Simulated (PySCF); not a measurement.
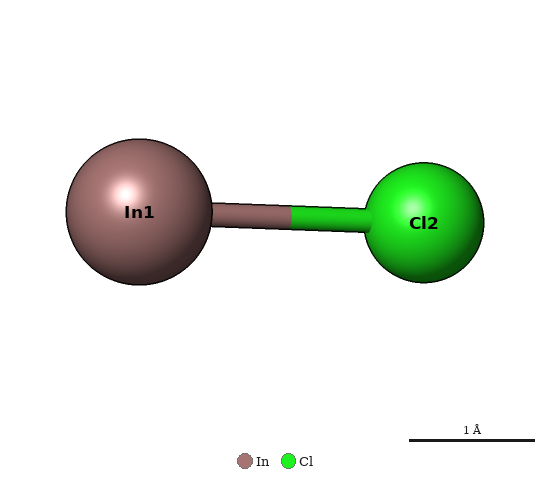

Atoms carry their numbers in the input. The geometry was computed by an optimisation with PBE0/def2-TZVPD with core potentials.

Give the bond lengths.

```
   bond  length (Å)
In1–Cl2       2.417
```

Time and hardware: the calculation behind this (2 atoms in its input) took 10 s (wall time) on 2 threads of Arm Neoverse V2. The host was shared with other jobs.
